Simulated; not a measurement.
**Pt: which structure wins at one pressure**

Which of fcc, bcc, hcp, diamond, omega, beta tin has the lowest enthalpy for Pt at one common pressure? The runs shown use LAPW. Companion runs by PAW are cited.

Method: DFT, PBE, all-electron LAPW, scalar-relativistic.

1 further run of the same task is left out (it didn't finish).

### Step 1. The starting structure

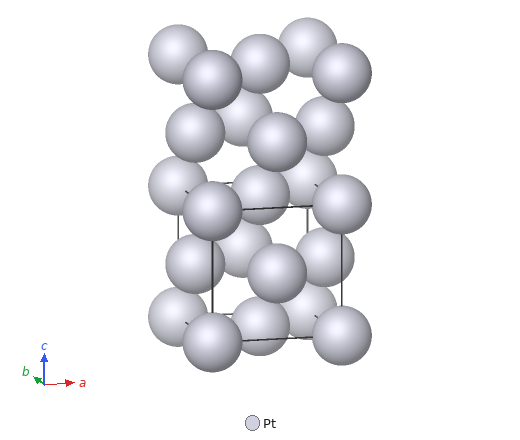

Start, viewed slightly off an axis; platinum light grey. 1×1×2 cells are drawn. Atoms on the faces are drawn again on the opposite ones. The cell drawn here is the conventional one.

Coordinates:

```
Pt
1.0
     0.00000    1.69034    1.69034
     1.69034    0.00000    1.69034
     1.69034    1.69034    0.00000
Pt
1
Direct
  0.00000 0.00000 0.00000
```

### Step 2. Fcc relaxed under pressure, LAPW

The input, input.yaml:

```yaml
crystal:
  lattice:
    - [0.0, 1.6903390977, 1.6903390977]
    - [1.6903390977, 0.0, 1.6903390977]
    - [1.6903390977, 1.6903390977, 0.0]
  atoms:
    - { symbol: Pt, position: [0.0, 0.0, 0.0] }
kpoints:
  mp_grid: { grid: [19, 19, 19] }
scf:
  occupations: { method: fermi_dirac, width: 0.08 }
hamiltonian:
  xc: pbe
  pseudopotentials: { kind: all_electron, lapw: { basis_error: 0.0005 } }
output:
  forces: true
  stress: true
  eigenvalues: true
relax:
  f_tol: 0.005
  max_steps: 12
  cell: { p_target: 420.0, stress_tol: 0.21 }
```

The run is started by

```bash
dft run input.yaml --threads 1 --pin off --max-ram 3584MiB --backend cpu --events-out ev --progress --plain --runs-dir out
```

The log of the run:

```text
The last accepted step is kept in <dir> (removed where the run ends without a failure and the disk answers)
LAPW: plane waves up to 10.842 Å⁻¹, error target 5.0e-4 eV per atom; small_component_spin mean_spin; Pt in spheres of 1.159 Å, 48 of its electrons in bands, Dirac shells []
Engine: dft
Pseudopotentials: kind: all_electron
Pseudopotential: Pt, LAPW, valence charge 48, Koelling and Harmon's equation, gaussian nucleus
Functional definition: PBE
  parameter kappa = 0.804
  parameter beta = 0.06672455060314922
  exchange = pbe_x(kappa = kappa, mu = beta*pi^2/3)
  correlation = pbe_c(beta = beta)
Crystal: 1 atoms, lattice volume = 9.659 Å³
Basis set: ecut = 447.8221694849002 eV, 181 PW (Γ), exchange–correlation at level 2
Bands: 29, of which v1, the nominal top of the filled ones, is band 24 counted from 1 (23 counted from 0)
Symmetry: 48 space group operations
Space group: Fm-3m (ITA 225), of the structure as read, at distance tolerance 2.1e-5 Å
k-points: 220 of 6859
Non-local potential: Pt, projectors of the file, none
Initial density: superposition of atomic densities (chi_scale 0.1, normalization cell)
Initial wavefunctions: plane waves of lowest kinetic energy (no species holds an atomic orbital)
Functional: x = pbe(κ = 0.804, μ = 0.2195149727645171), c = pbe(β = 0.06672455060314922)
iter 1 solved again at ethr=1.31e-4 eV; its pass at ethr=1.00e-1 eV (dr2=6.31e-2 eV) is discarded
SCF iter   1: F=—  HF=-500952.608972 eV  |F-HF|=—  |Δ(HF+E_count)|=         —  Δρ=4.12e-2  dr2=6.33e-2  ethr=1.31e-4  ⟨swp⟩=3.0  Hψ=39436  notcnv=0
preconditioner: auto → none  [metal: Δε(μ)=0.035 eV  Ē_g=22.320 eV  σ=0.080 eV  W_gap=0.11  n_scr=8 (ndim 8)  ℏωp=37.8 eV  f_vac=0.000  D(μ)=0.85/eV (n_scr^D=14)  sad-step TF]
SCF iter   2: F=—  HF=-500952.513871 eV  |F-HF|=—  |Δ(HF+E_count)|=   9.51e-2  Δρ=1.90e-2  dr2=1.66e-2  ethr=1.31e-4  ⟨swp⟩=2.0  Hψ=19217  notcnv=0
SCF iter   3: F=—  HF=-500952.507781 eV  |F-HF|=—  |Δ(HF+E_count)|=   6.09e-3  Δρ=6.88e-3  dr2=2.36e-3  ethr=3.47e-5  ⟨swp⟩=2.0  Hψ=18330  notcnv=0
iter 4 solved again at ethr=3.09e-7 eV; its pass at ethr=4.92e-6 eV (dr2=1.48e-4 eV) is discarded
SCF iter   4: F=—  HF=-500952.507284 eV  |F-HF|=—  |Δ(HF+E_count)|=         —  Δρ=1.62e-3  dr2=1.48e-4  ethr=3.09e-7  ⟨swp⟩=2.0  Hψ=31378  notcnv=0
the basis was enlarged: its passes take 587.9 KiB over the memory plan, 1 of 1 planned eigensolver slots
SCF iter   5: F=—  HF=-500952.507238 eV  |F-HF|=—  |Δ(HF+E_count)|=   4.55e-5  Δρ=1.25e-4  dr2=8.28e-7  ethr=3.09e-7  ⟨swp⟩=2.0  Hψ=18329  notcnv=0
SCF iter   6: F=-500952.507239 eV  HF=-500952.507239 eV  |F-HF|=2.97e-9  |Δ(HF+E_count)|=   1.45e-7  Δρ=7.33e-6  dr2=9.92e-10  ethr=1.72e-9  ⟨swp⟩=3.0  Hψ=18783  notcnv=0
SCF 1 converged in 6 iterations: F = -500952.507239 eV  dr2 = 9.92e-10
relax step   1: F+E_penalty+E_count = -500952.50723851 eV  Δ(F+E_penalty+E_count) = +0.000e0 eV  max|allowed force component| = 0.000e0 eV/Å  Δτ_max = 0.0000 Å  P = +419.233 GPa  Ω = 9.659 Å³  (6 SCF iters, accepted)
Crystal: 1 atoms, lattice volume = 9.648 Å³
Basis set: ecut = 448.18982812071704 eV, 181 PW (Γ), exchange–correlation at level 2
Initial density: handed on by an earlier stage of this run
Initial wavefunctions: those handed on with the density
iter 1 solved again at ethr=2.54e-11 eV; its pass at ethr=1.00e-1 eV (dr2=1.22e-8 eV) is discarded
SCF iter   1: F=—  HF=-500952.476058 eV  |F-HF|=—  |Δ(HF+E_count)|=         —  Δρ=7.51e-5  dr2=2.54e-7  ethr=2.54e-11  ⟨swp⟩=6.2  Hψ=37624  notcnv=0
preconditioner: auto → none  [metal: Δε(μ)=0.027 eV  Ē_g=22.464 eV  σ=0.080 eV  W_gap=0.09  n_scr=8 (ndim 8)  ℏωp=37.8 eV  f_vac=0.000  D(μ)=0.90/eV (n_scr^D=14)]
iter 2 solved again at ethr=1.58e-12 eV; its pass at ethr=2.54e-11 eV (dr2=7.60e-10 eV) is discarded
SCF iter   2: F=—  HF=-500952.476057 eV  |F-HF|=—  |Δ(HF+E_count)|=   1.33e-6  Δρ=5.41e-6  dr2=7.60e-10  ethr=6.24e-12 (applied; sched 1.58e-12)  ⟨swp⟩=2.0  Hψ=32688  notcnv=0
SCF iter   3: F=-500952.476057 eV  HF=-500952.476057 eV  |F-HF|=5.30e-9  |Δ(HF+E_count)|=   4.27e-8  Δρ=2.66e-6  dr2=1.73e-10  ethr=8.73e-12 (applied; sched 1.58e-12)  ⟨swp⟩=2.0  Hψ=18329  notcnv=0
SCF 2 converged in 3 iterations: F = -500952.476057 eV  dr2 = 1.73e-10
relax step   2: F+E_penalty+E_count = -500952.47605698 eV  Δ(F+E_penalty+E_count) = +3.118e-2 eV  max|allowed force component| = 0.000e0 eV/Å  Δτ_max = 0.0000 Å  P = +421.584 GPa  Ω = 9.648 Å³  (3 SCF iters, rejected (line search))
Crystal: 1 atoms, lattice volume = 9.656 Å³
Basis set: ecut = 447.9421393423348 eV, 181 PW (Γ), exchange–correlation at level 2
iter 1 solved again at ethr=1.47e-11 eV; its pass at ethr=1.00e-1 eV (dr2=7.06e-9 eV) is discarded
SCF iter   1: F=—  HF=-500952.497076 eV  |F-HF|=—  |Δ(HF+E_count)|=         —  Δρ=5.13e-5  dr2=1.13e-7  ethr=1.47e-11  ⟨swp⟩=6.2  Hψ=37434  notcnv=0
preconditioner: auto → none  [metal: Δε(μ)=0.027 eV  Ē_g=22.449 eV  σ=0.080 eV  W_gap=0.09  n_scr=8 (ndim 8)  ℏωp=37.8 eV  f_vac=0.000  D(μ)=0.90/eV (n_scr^D=14)]
iter 2 solved again at ethr=1.03e-12 eV; its pass at ethr=1.47e-11 eV (dr2=4.95e-10 eV) is discarded
SCF iter   2: F=-500952.497076 eV  HF=-500952.497076 eV  |F-HF|=4.13e-8  |Δ(HF+E_count)|=   5.28e-7  Δρ=3.73e-6  dr2=4.95e-10  ethr=6.24e-12 (applied; sched 1.03e-12)  ⟨swp⟩=2.0  Hψ=32547  notcnv=0
SCF 3 converged in 2 iterations: F = -500952.497076 eV  dr2 = 4.95e-10
relax step   3: F+E_penalty+E_count = -500952.49707586 eV  Δ(F+E_penalty+E_count) = +1.016e-2 eV  max|allowed force component| = 0.000e0 eV/Å  Δτ_max = 0.0000 Å  P = +420.001 GPa  Ω = 9.656 Å³  (2 SCF iters, accepted)
iter 1 solved again at ethr=1.04e-12 eV; its pass at ethr=1.00e-1 eV (dr2=5.01e-10 eV) is discarded
SCF iter   1: F=—  HF=-500952.497076 eV  |F-HF|=—  |Δ(HF+E_count)|=         —  Δρ=3.73e-6  dr2=4.96e-10  ethr=1.19e-11 (applied; sched 1.04e-12)  ⟨swp⟩=3.2  Hψ=30955  notcnv=0  reapply=1
preconditioner: auto → none  [metal: Δε(μ)=0.027 eV  Ē_g=22.450 eV  σ=0.080 eV  W_gap=0.09  n_scr=8 (ndim 8)  ℏωp=37.8 eV  f_vac=0.000  D(μ)=0.90/eV (n_scr^D=14)]
SCF iter   2: F=-500952.497076 eV  HF=-500952.497076 eV  |F-HF|=2.21e-9  |Δ(HF+E_count)|=   2.15e-8  Δρ=1.83e-6  dr2=1.16e-10  ethr=8.73e-12 (applied; sched 1.03e-12)  ⟨swp⟩=2.0  Hψ=18329  notcnv=0
SCF 4 converged in 2 iterations: F = -500952.497076 eV  dr2 = 1.16e-10
relax step   4: F+E_penalty+E_count = -500952.49707588 eV  Δ(F+E_penalty+E_count) = -1.467e-8 eV  max|allowed force component| = 0.000e0 eV/Å  Δτ_max = 0.0000 Å  P = +420.001 GPa  Ω = 9.656 Å³  stress off target by 7.61e-4 GPa  SCF on the basis re-selected at this cell (its energy is not comparable with the rows above)  (2 SCF iters)
basis re-selected at this cell: Δ(F+E_penalty+E_count) = -1.467e-8 eV, ΔP = -0.000 GPa vs the last step (what re-selecting the basis moved, after the strain that the cell walked since its last selection, with what the two solves' SCF thresholds leave and, on support functions, any second-order correction that the steps lacked; it is no measure of the basis error at this ecutwfc). This SCF's stress stands 7.61e-4 GPa from its target on what of the cell is left free (relax.cell.stress_tol is 2.10e-1 GPa) and its largest allowed force component is 0.00e0 eV/Å (relax.f_tol is 5.00e-3 eV/Å): within both
SCF converged after 2 iterations
Free energy (F): -500952.497076 eV
Harris-Foulkes:  -500952.497076 eV  (|F-HF|=2.21e-9)
Internal energy: -500952.478378 eV  (E = F + TS)
E sigma→0 (E₀):  -500952.487727 eV
Entropy (-TS):   -0.018698 eV (-18.698 meV/atom)
Fermi energy:    49.444951 eV
--- Per-component energies (eV) ---
  E_band       = -5346.495877
  E_kinetic    = 568962.219221
  E_xc         = -9705.344246
  E_electrostatic = -1060209.353353  (all electrons and nuclei)
  E_smearing   = -0.018698  (= −TS)
  E_closure    = 0.000000  (closes the sum)
  E_atoms      = -500951.217831  (free atoms, spherical and without spin; not in F)
  Σ components = -500952.497076   (vs F -500952.497076, Δ=0.00e0)
  Basis errors (estimates in eV, not in F): energy 1.3e-4 per atom: plane waves 1.1e-4 (5.6e-5 summed), levels above the bands 1.7e-141, relativity 2.6e-8, radial functions 2.0e-5, core shells 3.1e-7; eigenvalues (radial functions only) 4.5e-7; not estimated: angular momenta, meshes, grids; target (lapw.basis_error) 5.0e-4; muffin-tin radii Pt 1.159 Å
--- Forces (eV/Å), atoms counted from 1 ---
  atom   1  Pt    -0.00000000    -0.00000000    -0.00000000
  max |Σ_I F_I| component: 7.89e-31 eV/Å
--- Stress (GPa, compression-positive) ---
      420.000761       0.000000      -0.000000
        0.000000     420.000761       0.000000
       -0.000000       0.000000     420.000761
  P = ⅓ Tr σ = 420.0008 GPa (4200.008 kbar)
--- Band table (eV; the first three rows and the last of 220) ---
  k-point 0: bands = ["-468.1684", "-468.1684", "-468.1684", "-255.4885", "-255.4885", "-255.4885", "-255.4525", "-255.4525", "-51.4575", "-19.3083", "-19.2531", "-19.2531", "-19.2531", "-19.2512", "-19.2512", "-19.2512", "-4.7818", "-4.7818", "-4.7818", "33.3988", "41.7549", "41.7549", "41.7549", "46.1309", "46.1309", "61.4614", "69.1585", "69.1585", "69.1585"]
  k-point 1: bands = ["-468.1684", "-468.1684", "-468.1684", "-255.4885", "-255.4885", "-255.4885", "-255.4525", "-255.4525", "-51.4503", "-19.3079", "-19.2532", "-19.2528", "-19.2528", "-19.2519", "-19.2519", "-19.2512", "-4.8488", "-4.7902", "-4.7902", "33.5851", "41.6445", "41.8393", "41.8393", "46.0607", "46.0607", "61.8032", "68.4574", "69.4810", "69.4810"]
  k-point 2: bands = ["-468.1684", "-468.1684", "-468.1684", "-255.4885", "-255.4885", "-255.4885", "-255.4525", "-255.4525", "-51.4296", "-19.3067", "-19.2540", "-19.2540", "-19.2533", "-19.2516", "-19.2516", "-19.2511", "-5.0403", "-4.8144", "-4.8144", "34.1145", "41.3703", "42.0637", "42.0637", "45.8981", "45.8981", "62.7420", "67.0418", "70.4220", "70.4220"]
  k-point 219: bands = ["-468.1684", "-468.1684", "-468.1684", "-255.4885", "-255.4885", "-255.4885", "-255.4525", "-255.4525", "-51.1015", "-19.2870", "-19.2753", "-19.2748", "-19.2689", "-19.2439", "-19.2437", "-19.2421", "-6.3209", "-6.2346", "-5.6226", "38.1597", "40.1593", "41.0105", "45.0671", "50.5138", "59.4841", "60.5526", "61.7920", "66.4225", "77.4197"]
--- Relaxed structure (3 steps of the walk, 2 accepted, 1 SCFs on fresh bases) ---
  F+E_penalty+E_count = -500952.49707588 eV   max|allowed force component| = 0.000e0 eV/Å   (the final SCF, on the basis selected at the relaxed cell)
  cell:  # Å, volume = 9.6555 Å³
    - [1.019074406579118e-34, 1.6901127254717738, 1.6901127254717738]
    - [1.6901127254717738, 5.09537203289559e-35, 1.6901127254717738]
    - [1.6901127254717738, 1.6901127254717738, 2.547686016447795e-35]
  atoms:
    - { symbol: Pt, position: [0.0, 0.0, 0.0] }
```

Run time: 67 s. Hardware: 1 thread of Intel Xeon Platinum 8488C (Sapphire Rapids), shared host; peak memory 0.61 GiB.

The steps of the relaxation:

```csv
step,energy from step 1 (eV/cell),largest force component (eV/Å),pressure (GPa),volume (Å³)
1,0.0000,0.0000,419.23,9.66
2x,0.0312,0.0000,421.58,9.65
3,0.0102,0.0000,420.00,9.66
4,0.0102,0.0000,420.00,9.66
```

Step 1 is the start. Step 4 repeats the geometry before on a plane-wave basis chosen anew for that cell, so the energy can jump there without any move; the table keeps such jumps. 1 step was tried and not accepted (marked x).

| input's cell | before | after | change |
| --- | --- | --- | --- |
| a (Å) | 2.391 | 2.390 | -0.0 % |
| b (Å) | 2.391 | 2.390 | -0.0 % |
| c (Å) | 2.391 | 2.390 | -0.0 % |
| volume (Å³/atom) | 9.66 | 9.66 | -0.0 % |

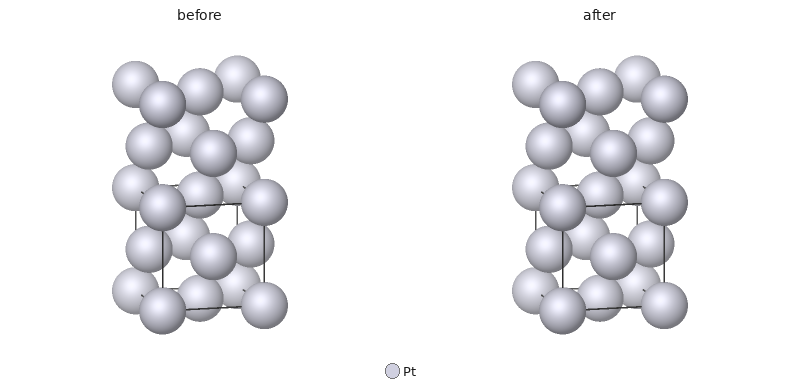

Before and after, at one scale.

Result: pressure 420.00 GPa; no gap.

(Continued in part 2 of 4.)
